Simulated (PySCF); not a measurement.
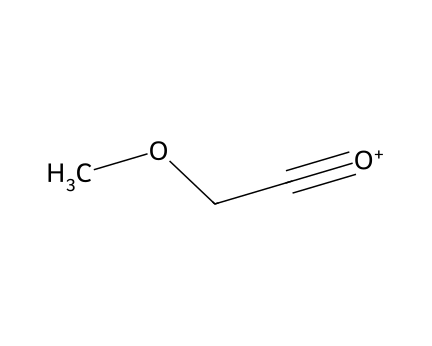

Source: calculation with PySCF.

Skeletal drawing of a molecule. The species has charge +1 and is a spin singlet.

> Give its SMILES.

COCC#[O+]

> What is the molecular formula?

C3H5O2, charge +1.

> An optimisation with PBE0-D3(BJ)/def2-SVP gave a structure of which point group?

C1. Other conformers may differ.

Timing: the PBE0-D3(BJ)/def2-SVP geometry optimisation behind this (10 atoms in its input) took 34 s of wall time on one thread (processor not recorded).
